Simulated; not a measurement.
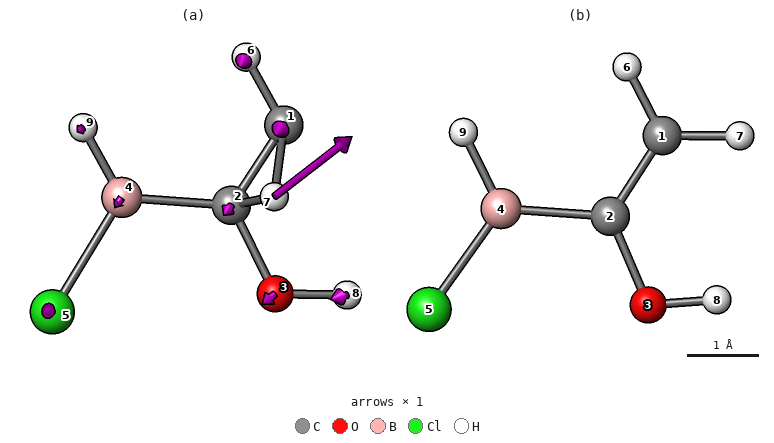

The structure of C$_{2}$H$_{4}$BClO before (left) and after (right) a relaxation, at one scale. The purple arrows give the displacements, at their true length.

The picture is a ball-and-stick view, seen at a tilt.

The run was meant to prepare an end point of a later path (hydrogen shift) calculation, from a guessed geometry; whether the relaxed structure still is that end point isn't judged here.

All numbers below come from an electronic-structure code, RKS BLYP-D4/def2-SVP. (no spin polarisation; force threshold 0.02 eV/Å; at most 50 steps)

Question: Summarise the run.

Answer: Over 20 accepted moves (21 points after the start) the energy falls by 484.4 kJ/mol. The largest force component goes from 3.6 to 0.013 eV/Å. The line search rejected the trial step at point 9 of the run, counted from 0. H7 moves most after the best rigid fit: 1.58 Å. By element the largest moves are H 1.58 Å, C 0.38 Å, Cl 0.28 Å, O 0.26 Å, B 0.19 Å. Some distances before and after: C2–H7 1.090 → 2.171 Å, C1–H7 1.484 → 1.104 Å, B4–Cl5 1.914 → 1.763 Å, B4–H9 1.135 → 1.208 Å. Bonds break, among them: C2–H7 (1.09 → 2.17 Å). Bond angles that change, for instance: C2–O3–H8 116.9° → 109.0°, C2–B4–Cl5 117.2° → 121.5°, C1–C2–O3 120.5° → 123.9°.

The BLYP-D4/def2-SVP relaxation behind this (9 atoms in its input) took 27 s of wall time on 2 threads of Intel Xeon Platinum 8581C (Emerald Rapids), with a peak memory of 0.17 GiB. The command was `dft run input.yaml --threads 2 --pin off --max-ram 3072MiB --backend cpu --events-out ev --progress --plain --runs-dir out`. The host was shared with other jobs. The program was a development build.
